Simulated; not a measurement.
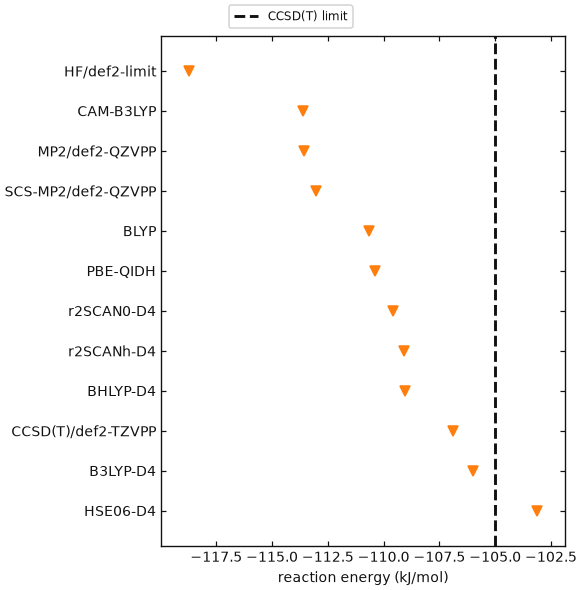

Electronic reaction energy of BSiH₄SCl (S[SiH2]BCl) + HCl (Cl) → BHCl₂ (ClBCl) + SiH₄S ([SiH3]S) (SMILES in brackets) at several levels (functionals in def2-TZVPP unless a basis is named), isolated molecules at PBE0-D4 triple-zeta geometries, minima by their frequencies, no zero-point or thermal terms. The line is frozen-core CCSD(T) at the basis limit (MP2 extrapolated from triple and quadruple zeta, plus CCSD(T) less MP2 in a smaller set). PBE-QIDH holds a correlation term that converges slowly with the basis, so part of the distance to the limit is basis error. No dispersion term is added to CAM-B3LYP, BLYP and PBE-QIDH. The distance of MP2/def2-QZVPP, SCS-MP2/def2-QZVPP and CCSD(T)/def2-TZVPP to the limit includes basis error.

What do zero-point energy and temperature add?

Zero-point change 4.3 kJ/mol; at 298.15 K and 1 bar the CCSD(T) limit plus thermal terms gives an enthalpy of reaction of −104.3 and a free energy of −105.5 kJ/mol (harmonic PBE0-D4 modes, ideal gas).

Which level comes closest to the line (CCSD(T) limit), and which misses most?

Closest B3LYP-D4 (−106.0 kJ/mol), against −105.0 kJ/mol; farthest HF/def2-limit (−118.7 kJ/mol).

Note: one conformer of each flexible molecule.
